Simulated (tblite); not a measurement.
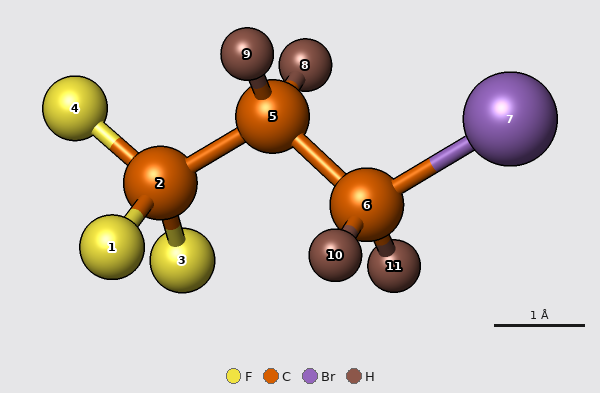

Figure 1. The structure as given in the input (ball-and-stick view, seen at a tilt; atoms are numbered from 1 in the order of the input). Bond lengths as drawn: Br–C 1.95 Å, C–C 1.52 Å, C–F 1.34 Å and C–H 1.09 Å.

Run report: C3H4BrF3, molecular dynamics (part 1 of 2)

The run: molecular dynamics of C3H4BrF3 (3-bromo-1,1,1-trifluoropropane), SMILES FC(F)(F)CCBr. Method and program: GFN2-xTB Langevin dynamics, gas phase (tblite 0.8.0).

It belongs to a series of runs on one base structure; here: H on C replaced by CH2CF3.

### The input
```
{"job": {"kind": "md", "xc": "GFN2-xTB", "basis": "xTB", "temperature": 600, "steps": 2000, "every": 50}, "charge": 0, "multiplicity": 1}
F     -1.443532     1.053738     0.936464
C     -1.304766     0.081329     0.023023
F     -1.581905    -1.071645     0.650253
F     -2.265639     0.266800    -0.889026
C      0.079343     0.075276    -0.601244
C      1.137545    -0.137025     0.469958
Br     2.909804    -0.140307    -0.334282
H      0.109029    -0.725038    -1.344711
H      0.223080     1.032261    -1.108873
H      1.127267     0.666754     1.205992
H      1.015199    -1.099473     0.966482
```

The first line tells a small driver script what to run in tblite; the rest is the geometry in Å.

Run on 1 CPU thread, shared host.

Launch command:
```bash
OMP_NUM_THREADS=1 python <driver script> task.json out
```

### Output
```
t/fs     T/K      E/eV
    0.0   526.4   -728.08481
   25.0   377.8   -727.52081
   50.0   410.6   -727.19882
   75.0   470.6   -727.38359
  100.0   563.9   -727.35122
  125.0   488.9   -727.56754
  150.0   645.4   -727.34867
  175.0   921.0   -727.55674
  200.0  1257.2   -727.39715
  225.0   582.3   -727.25750
  250.0   687.9   -727.08517
  275.0   827.3   -727.12312
  300.0   925.5   -727.23589
  325.0   725.0   -726.88965
  350.0   883.9   -727.01260
  375.0   765.1   -726.56679
  400.0   984.1   -727.06776
  425.0   791.1   -726.84308
  450.0   856.3   -726.98357
  475.0   816.9   -726.57687
  500.0   927.6   -726.64242
  525.0  1088.0   -726.35209
  550.0  1331.0   -727.12933
  575.0   776.7   -726.66538
  600.0   706.1   -726.43577
  625.0   849.4   -726.75670
  650.0   904.5   -726.88954
  675.0  1044.4   -727.07942
  700.0   899.8   -727.18635
  725.0   750.0   -727.33953
  750.0   522.4   -727.21213
  775.0   558.1   -727.30369
  800.0   623.8   -727.13146
  825.0   577.5   -727.14918
  850.0   733.6   -727.17321
  875.0  1190.2   -727.16182
  900.0   807.8   -726.53135
  925.0   907.9   -726.41185
  950.0  1065.1   -726.55338
  975.0  1310.0   -726.99772
 1000.0  1067.0   -726.98150
```

### Trajectory as extended XYZ (Å, eV, eV/Å), 41 frames, from step=0 to step=40
```
11
Properties=species:S:1:pos:R:3:forces:R:3 step=0 time_fs=0.0 energy=-728.08481 temperature=526.4
F    -1.4435    1.0537    0.9365    0.0009  -0.0005  -0.0005
C    -1.3048    0.0813    0.0230   -0.0019  -0.0026   0.0041
F    -1.5819   -1.0716    0.6503    0.0015   0.0037  -0.0025
F    -2.2656    0.2668   -0.8890    0.0090  -0.0013  -0.0007
C     0.0793    0.0753   -0.6012   -0.0041   0.0018  -0.0041
C     1.1375   -0.1370    0.4700   -0.0007   0.0000   0.0021
Br    2.9098   -0.1403   -0.3343    0.0053  -0.0004  -0.0027
H     0.1090   -0.7250   -1.3447   -0.0029   0.0010   0.0003
H     0.2231    1.0323   -1.1089   -0.0039  -0.0006   0.0004
H     1.1273    0.6668    1.2060   -0.0020  -0.0046   0.0005
H     1.0152   -1.0995    0.9665   -0.0012   0.0036   0.0031
11
Properties=species:S:1:pos:R:3:forces:R:3 step=1 time_fs=25.0 energy=-727.52081 temperature=377.8
F    -1.4054    1.0367    0.9235    0.9011   1.0112   0.7592
C    -1.1963    0.1248    0.0043   -1.6631  -1.0642  -0.0187
F    -1.5207   -1.0450    0.6563    0.4590   0.1768  -0.4290
F    -2.2421    0.3281   -0.8208    0.3336  -0.2197  -0.7245
C     0.1669   -0.0100   -0.6743   -1.5335   2.4613   0.8912
C     1.1203   -0.1986    0.4916    0.5651   0.5403  -0.5662
Br    2.8543   -0.1392   -0.3370    0.9561   0.1317   0.0191
H    -0.0656   -0.7361   -1.4442    0.9324  -0.3526  -0.0254
H     0.4446    1.0208   -1.1072   -0.6083  -1.4593   0.1093
H     1.0191    0.6984    1.1696    0.1973  -1.1557  -0.4034
H     1.1227   -1.1647    0.9706   -0.5397  -0.0700   0.3883
11
Properties=species:S:1:pos:R:3:forces:R:3 step=2 time_fs=50.0 energy=-727.19882 temperature=410.6
F    -1.2205    1.0626    1.0529   -1.1548  -0.0758   0.0745
C    -1.2647    0.1295    0.1191   -0.4847   0.1523  -2.6005
F    -1.5614   -1.0619    0.6360    0.0265   0.5669   0.0976
F    -2.2927    0.3537   -0.8962    1.2451   0.0228   2.2454
C     0.0692    0.1800   -0.6569   -2.5398   1.0994  -1.5567
C     1.0771   -0.0495    0.3852    2.2946   4.0225  -0.2974
Br    2.8702   -0.2067   -0.3459    0.4310  -0.0219  -0.3307
H    -0.0391   -0.6138   -1.3860    0.4869  -0.4822  -0.1980
H    -0.0219    1.1360   -1.3079    0.7812  -1.0436   1.3889
H     1.2014    0.8524    1.1058   -0.5789  -1.6481  -0.7850
H     0.8951   -0.9699    0.7563   -0.5070  -2.5922   1.9618
11
Properties=species:S:1:pos:R:3:forces:R:3 step=3 time_fs=75.0 energy=-727.38359 temperature=470.6
F    -1.2537    0.9690    1.0602   -0.0113   0.7932   0.1945
C    -1.3286    0.1364   -0.0181    2.5664   1.5259   0.9165
F    -1.6314   -0.9739    0.5171    0.1900  -3.7169   1.2256
F    -2.4059    0.4475   -0.6397   -1.2606   1.3774  -2.1426
C     0.0895    0.2485   -0.7115   -2.1665  -0.8082  -0.3964
C     1.1524    0.1049    0.3620   -0.3158  -1.2635  -0.3540
Br    2.9118   -0.2709   -0.3474    0.3258  -0.5690  -0.5000
H     0.1299   -0.4986   -1.5385    0.1977   0.2336   0.7061
H    -0.0330    1.2100   -1.1750    0.7011   0.7145  -0.2415
H     1.4243    1.0040    0.8460   -0.7476   0.9493   0.9451
H     0.8455   -0.7333    1.0407    0.5206   0.7637  -0.3533
11
Properties=species:S:1:pos:R:3:forces:R:3 step=4 time_fs=100.0 energy=-727.35122 temperature=563.9
F    -1.3185    0.9985    1.1530   -0.3690  -1.3277  -0.9986
C    -1.3984    0.1587    0.0287    2.4306   1.1560   0.3393
F    -1.5541   -1.1274    0.4364   -0.6294   1.4275  -0.3170
F    -2.4120    0.6766   -0.6873    0.6483  -1.1136   0.4317
C     0.0695    0.2593   -0.7054   -1.8309  -1.5995   1.2201
C     1.1323    0.1724    0.4269    0.0887  -2.6462  -1.8037
Br    2.9258   -0.3080   -0.3565   -0.2569   0.3642  -0.1751
H     0.0979   -0.6460   -1.3740    0.1832   0.7242   0.6342
H     0.0236    1.1221   -1.3325    0.4222   0.7327  -0.0759
H     1.3432    1.0569    0.9629   -0.3104   0.5699   0.7040
H     0.9985   -0.8250    0.9601   -0.3765   1.7125   0.0411
11
Properties=species:S:1:pos:R:3:forces:R:3 step=5 time_fs=125.0 energy=-727.56754 temperature=488.9
F    -1.3195    0.8575    1.1776   -0.1448   0.8183   1.2962
C    -1.2525    0.1786    0.0792   -0.5315   0.4863  -2.0269
F    -1.6645   -1.0453    0.3041   -0.1618  -1.1986   0.6934
F    -2.2090    0.6672   -0.7756    0.1939   0.2786   0.2705
C     0.0984    0.1870   -0.6243   -1.5833  -0.6615  -0.1662
C     1.1550    0.1887    0.4377    1.1149   0.3985  -0.2803
Br    2.8747   -0.2900   -0.3348    0.5783   0.1894  -0.4438
H    -0.1000   -0.6850   -1.2803    1.2054  -0.0340   0.2350
H     0.1332    1.0367   -1.2874    0.2484   0.4996  -0.0757
H     1.2645    1.2612    0.8054   -0.1392  -1.5940   0.1618
H     1.1073   -0.6504    1.1426   -0.7803   0.8174   0.3360
11
Properties=species:S:1:pos:R:3:forces:R:3 step=6 time_fs=150.0 energy=-727.34867 temperature=645.4
F    -1.2557    0.7431    1.1744   -0.5004   0.1113   0.4630
C    -1.2748    0.1052    0.0074   -1.2685   1.0863  -0.2974
F    -1.8071   -1.1253    0.2432    0.6409   0.9092  -0.3495
F    -2.1984    0.7814   -0.7831    0.7623  -0.7904   0.7087
C     0.1030    0.1381   -0.5922    0.0230  -1.0759  -1.5656
C     1.1852    0.2890    0.4912    0.1778   2.4384  -4.1720
Br    2.8866   -0.2721   -0.3183    0.0515   0.1617   0.0715
H     0.0597   -0.7674   -1.2115    0.8030  -0.5631   0.3613
H     0.2993    0.8859   -1.4031   -0.7018   0.0162   0.9355
H     1.1844    1.4091    0.5306    0.5934  -1.0005   1.1740
H     1.0957   -0.3051    1.3005   -0.5812  -1.2931   2.6704
11
Properties=species:S:1:pos:R:3:forces:R:3 step=7 time_fs=175.0 energy=-727.55674 temperature=921.0
F    -1.2885    0.6727    1.1824    0.1798  -0.5845  -1.0407
C    -1.2919    0.1012   -0.0796   -1.0443   0.4985   0.5505
F    -1.9278   -1.0818    0.0501    0.8149   0.1123   0.1198
F    -2.2134    0.8342   -0.7568    0.9935   0.0110  -0.0927
C     0.1323    0.0125   -0.6728   -0.3673   1.2931  -1.2147
C     1.1534    0.2994    0.4187    0.6516  -1.4477  -2.6478
Br    2.9285   -0.2525   -0.2435    0.1448   0.1751  -0.2082
H     0.2907   -0.9795   -1.0976   -0.2097  -0.0555   0.0543
H     0.2863    0.7786   -1.5614   -0.5784  -1.2844   1.6466
H     1.2259    1.3014    0.6156    0.0929   2.2890   0.8143
H     1.0741   -0.3406    1.2202   -0.6778  -1.0068   2.0184
11
Properties=species:S:1:pos:R:3:forces:R:3 step=8 time_fs=200.0 energy=-727.39715 temperature=1257.2
F    -1.4672    0.5994    1.1309    0.6446  -0.0422  -0.2458
C    -1.3084    0.1042   -0.1619   -1.3077   1.3635   2.5729
F    -1.8788   -1.0600   -0.0677   -1.0341  -1.3383  -0.4479
F    -2.0829    0.9517   -0.8379    0.0634  -0.2654  -0.7576
C     0.0782   -0.0051   -0.6004    2.0187  -2.5058  -0.6660
C     1.1573    0.1874    0.4439   -0.4921  -1.5760   2.2166
Br    2.9419   -0.2407   -0.1947   -0.1457   0.0301  -0.1906
H     0.2608   -1.1334   -0.8998   -0.5985   1.8960  -0.0099
H     0.1674    0.6087   -1.4551    0.5387   0.7294  -1.0445
H     1.2455    1.1582    0.9347   -0.3127  -0.0682  -0.2105
H     0.9188   -0.6474    1.2642    0.6254   1.7769  -1.2167
11
Properties=species:S:1:pos:R:3:forces:R:3 step=9 time_fs=225.0 energy=-727.25750 temperature=582.3
F    -1.5043    0.4730    1.1749   -0.0205  -0.2110  -2.2700
C    -1.3197    0.1453   -0.1966   -0.5548  -1.1494   1.2025
F    -1.9926   -1.0593   -0.3664    0.5501   1.4007   0.3354
F    -1.8975    1.0276   -0.9969   -0.4441   0.0410   0.6525
C     0.1376    0.0146   -0.5605    0.7849  -1.7500   0.2033
C     1.0951    0.0273    0.6343    0.6854   3.3064   0.9797
Br    2.9325   -0.2220   -0.1298   -0.5346  -0.5853   0.5303
H     0.2952   -0.9987   -1.0701   -0.3936   1.2814   0.2803
H     0.3849    0.8407   -1.2365    0.0610  -0.3306   0.0097
H     1.2581    1.1694    0.9212   -0.6923  -1.9143  -0.1415
H     0.8287   -0.4581    1.6294    0.5585  -0.0888  -1.7823
11
Properties=species:S:1:pos:R:3:forces:R:3 step=10 time_fs=250.0 energy=-727.08517 temperature=687.9
F    -1.4801    0.4020    0.9664   -0.0138   0.3244   2.8763
C    -1.2461    0.0919   -0.2508   -0.8060  -1.1673  -1.4887
F    -2.1086   -0.9334   -0.5342    0.9147  -0.5430   0.0894
F    -1.8184    1.0696   -0.9391    0.2438   1.1378  -1.0395
C     0.2294   -0.0890   -0.5677    0.3128  -1.2116  -1.1317
C     1.1938    0.0039    0.5954   -2.0175  -2.7576   2.5575
Br    2.8917   -0.2026   -0.0377    2.3395   0.2854  -0.8074
H     0.5261   -1.0777   -1.1109   -1.1201   1.4212   0.6991
H     0.4145    0.7076   -1.2715    0.3594   0.3962  -0.4510
H     1.0954    0.8687    1.2913   -0.0316  -0.6587  -0.5989
H     1.0640   -1.0782    1.2028   -0.1813   2.7734  -0.7050
11
Properties=species:S:1:pos:R:3:forces:R:3 step=11 time_fs=275.0 energy=-727.12312 temperature=827.3
F    -1.4155    0.3524    1.0166   -0.8938   0.6332  -0.2117
C    -1.3156    0.1497   -0.2887    0.6573  -1.9725  -1.4281
F    -2.0887   -0.9616   -0.5603   -0.1061   1.3967   0.0653
F    -1.6762    1.2215   -1.0476   -0.7436  -0.8998   1.1351
C     0.1453   -0.2051   -0.6759   -0.6113   3.3487  -1.4688
C     0.9214   -0.1254    0.5609    2.1108  -0.7939   1.2507
Br    2.9124   -0.1940    0.0162   -0.9833   0.2395   0.4597
H     0.2678   -0.9832   -1.4475   -0.1194   0.1385   0.8960
H     0.4337    0.8110   -1.1150   -0.0562  -1.2503  -0.6461
H     0.7056    0.8443    1.1073    0.7313  -1.3333  -0.4165
H     0.8237   -1.0443    1.1511    0.0144   0.4933   0.3644
11
Properties=species:S:1:pos:R:3:forces:R:3 step=12 time_fs=300.0 energy=-727.23589 temperature=925.5
F    -1.4435    0.3269    0.9823    0.5834  -0.1280  -1.1911
C    -1.2926    0.1606   -0.3724    0.3062  -1.1247  -0.3372
F    -2.1578   -0.8549   -0.6795    0.1995   0.5957   0.1723
F    -1.7471    1.2498   -0.9448   -0.2007   0.4887  -0.1357
C     0.1211   -0.2701   -0.9256    0.9957   0.9180   0.7377
C     1.0987   -0.2782    0.3436   -2.3219   0.5754  -0.4302
Br    2.9274   -0.1721    0.1234    1.5305  -0.1799  -0.6962
H     0.0154   -1.2955   -1.1831   -0.1830  -0.9949  -0.4221
H     0.4843    0.2364   -1.9391   -0.8010  -0.3030   2.4788
H     0.8646    0.5777    0.9681   -0.2394   0.4063   0.0311
H     0.8391   -1.1407    0.9586    0.1307  -0.2536  -0.2074
11
Properties=species:S:1:pos:R:3:forces:R:3 step=13 time_fs=325.0 energy=-726.88965 temperature=725.0
F    -1.3730    0.1729    0.8079   -0.2509  -1.0445   0.7913
C    -1.3619    0.0773   -0.5436    0.8148   1.4315   1.4233
F    -2.3104   -0.7358   -0.9100   -0.5100  -0.8524  -0.3291
F    -1.8056    1.3102   -0.7951    0.2860   0.6059  -1.5026
C     0.0355   -0.3452   -1.0049    2.2309   3.1763   2.9372
C     1.0113   -0.4543    0.3225   -1.0805   2.9445  -0.4215
Br    2.9996   -0.1279    0.2250   -0.8310  -0.7730  -0.5709
H    -0.0855   -1.2592   -1.3702   -0.2234  -3.8845  -1.8259
H     0.5314    0.3280   -1.7245   -0.5055  -0.1145   0.3324
H     0.8170    0.5026    0.8953   -0.2269  -0.8372  -0.4863
H     0.7442   -1.2293    1.0184    0.2964  -0.6521  -0.3480
11
Properties=species:S:1:pos:R:3:forces:R:3 step=14 time_fs=350.0 energy=-727.01260 temperature=883.9
F    -1.5251   -0.0878    0.7976   -0.4448   0.8800   0.2430
C    -1.3817    0.1425   -0.4946    0.0913  -0.6172  -1.8891
F    -2.3491   -0.6387   -1.0744    0.8367   0.5793   0.1015
F    -1.7098    1.4420   -0.8941    0.5687  -1.7441   1.1094
C     0.0844   -0.2638   -0.9250    0.5929   2.0063   0.8946
C     0.9182   -0.3955    0.3624    1.8634  -1.9026  -1.9012
Br    3.0264   -0.1510    0.2672   -1.2555   0.3335  -0.4249
H     0.2380   -1.0800   -1.6360   -0.6452  -0.0804   0.5275
H     0.5671    0.5991   -1.3797   -0.4729   0.4518  -0.6320
H     0.7115    0.1045    1.2376   -0.7826   1.4022   1.2738
H     1.0159   -1.4297    0.5497   -0.3520  -1.3087   0.6975
11
Properties=species:S:1:pos:R:3:forces:R:3 step=15 time_fs=375.0 energy=-726.56679 temperature=765.1
F    -1.8269   -0.0189    0.7753    0.9902  -0.3188   0.2229
C    -1.3025    0.1419   -0.4211   -1.3223  -0.8967  -2.4660
F    -2.2777   -0.5588   -1.2841    1.8433  -0.1200   1.2256
F    -1.5773    1.3312   -0.8292   -0.5401   2.7945   0.0529
C     0.1835   -0.0862   -0.8613   -2.2213  -2.2562  -2.8742
C     1.0005   -0.4879    0.2322    1.8842  -2.0190   4.3665
Br    3.0127   -0.1750    0.3057   -0.3790  -0.3482  -0.9058
H     0.0057   -0.9449   -1.7034    0.8713   1.6303   1.6082
H     0.6175    0.7687   -1.3688   -0.5603   0.3847  -0.0772
H     0.8941    0.1198    1.1654   -0.9947  -0.3629  -0.6570
H     0.8417   -1.5896    0.5481    0.4288   1.5124  -0.4958
11
Properties=species:S:1:pos:R:3:forces:R:3 step=16 time_fs=400.0 energy=-727.06776 temperature=984.1
F    -1.8742   -0.0185    0.6346    0.2750  -0.0165  -0.6680
C    -1.3623    0.1969   -0.6065   -0.8619   0.5560   1.2652
F    -2.0854   -0.6228   -1.4382   -0.1044   1.6741   0.5461
F    -1.5349    1.5813   -0.7719   -0.3419  -2.0674  -0.4682
C     0.0717   -0.1634   -0.7872    1.9151  -2.3990  -0.8873
C     0.9412   -0.6887    0.4425   -0.1458   0.3659   0.2893
Br    3.0055   -0.1773    0.3399   -1.8645  -0.3311  -0.1331
H    -0.0190   -1.0299   -1.5898    0.7492   1.4172   1.3982
H     0.5452    0.6851   -1.2939    0.2006  -0.1857   0.2739
H     0.6084   -0.2220    1.4157    0.3728  -0.3484  -1.1114
H     0.9808   -1.8094    0.5885   -0.1942   1.3349  -0.5046
11
Properties=species:S:1:pos:R:3:forces:R:3 step=17 time_fs=425.0 energy=-726.84308 temperature=791.1
F    -1.8402   -0.1079    0.5383    1.1832  -0.1509  -0.4530
C    -1.2235    0.1120   -0.6886   -0.6075   2.5322   2.1752
F    -2.0736   -0.3750   -1.5155   -0.3200  -1.8960  -1.7097
F    -1.5018    1.4786   -0.8813    1.2046  -0.6129   0.4470
C     0.2917   -0.2259   -0.7916   -1.2729  -0.6906   2.5072
C     1.0401   -0.6076    0.6830   -2.7088   0.7316  -2.5008
Br    2.9156   -0.1807    0.3773   -0.5683   0.0981   0.7096
H     0.2965   -1.1015   -1.4137    0.4513  -0.3604  -0.3675
H     0.7027    0.6327   -1.2821    0.6388   0.2765  -0.0432
H     0.3450   -0.2454    1.4890    1.5785   0.8067  -0.4539
H     0.9300   -1.6656    0.8196    0.4212  -0.7343  -0.3110
11
Properties=species:S:1:pos:R:3:forces:R:3 step=18 time_fs=450.0 energy=-726.98357 temperature=856.3
F    -1.6878   -0.1843    0.5269   -1.0169   0.2489  -0.6402
C    -1.2043    0.1473   -0.6866   -0.2966   0.1414   0.0327
F    -1.9003   -0.4436   -1.7095    0.3026   0.1205   1.2697
F    -1.3570    1.4632   -0.9159   -0.6206  -0.0292   0.5295
C     0.2467   -0.1784   -0.7055    1.8478   0.7616  -1.0636
C     0.9843   -0.5393    0.6286   -3.5713   2.9480  -0.6183
Br    2.8215   -0.1781    0.4284    0.3439  -0.4562   0.3353
H     0.3279   -0.9501   -1.4081    0.5554  -1.3697  -1.2308
H     0.6988    0.7553   -1.1801    0.0019  -1.1116   0.6140
H     0.4372    0.2778    1.1688    1.4621   0.0295   0.8837
H     0.5075   -1.3694    1.1068    0.9917  -1.2832  -0.1121
11
Properties=species:S:1:pos:R:3:forces:R:3 step=19 time_fs=475.0 energy=-726.57687 temperature=816.9
F    -1.6281   -0.1268    0.3688   -0.4091  -0.3109   0.6102
C    -1.0102    0.2238   -0.7606   -2.2771  -2.3454  -1.1432
F    -1.7209   -0.6105   -1.6928    0.3640   1.6576   0.4357
F    -1.3269    1.4783   -0.8931    0.2378   0.6147  -0.8904
C     0.4169   -0.2378   -0.8208   -1.5319   2.7747  -4.7360
C     0.7714   -0.4118    0.5304    0.8476  -0.3990   3.3285
Br    2.7363   -0.1699    0.5078   -0.3056  -0.2673   0.9268
H     0.3883   -1.1546   -1.3402    0.2000  -1.2187  -0.8682
H     0.9053    0.4925   -1.5737   -0.0958  -0.6645   1.5782
H     0.1682    0.3485    1.1638    1.9336  -1.1346  -0.1990
H     0.4179   -1.4811    0.7169    1.0366   1.2934   0.9575
11
Properties=species:S:1:pos:R:3:forces:R:3 step=20 time_fs=500.0 energy=-726.64242 temperature=927.6
F    -1.5442   -0.1964    0.3895    0.0494   0.5426  -1.9385
C    -0.9921    0.1325   -0.8740   -2.7856  -1.8082  -0.0771
F    -1.7721   -0.5952   -1.7703    0.8200   0.8732   0.9518
F    -1.3078    1.4322   -1.0974    0.3702  -1.1652   0.3707
C     0.4920   -0.2156   -0.9464   -1.6935   2.1049  -1.4844
C     0.8696   -0.3725    0.5014   -1.2399  -2.9238   0.2030
Br    2.6881   -0.1489    0.6118    1.9117   0.4846   0.6223
H     0.7816   -0.9359   -1.7743   -0.4650   0.5196   1.4366
H     0.6882    0.8262   -1.3227    1.5848  -0.7520   0.1486
H     0.2267    0.3655    1.0588    1.4443  -0.8989   0.1676
H     0.6812   -1.5682    0.8172    0.0036   3.0232  -0.4007
```

Cost: the tblite run behind this (11 atoms in its input) took 53 s on one thread (processor not recorded).
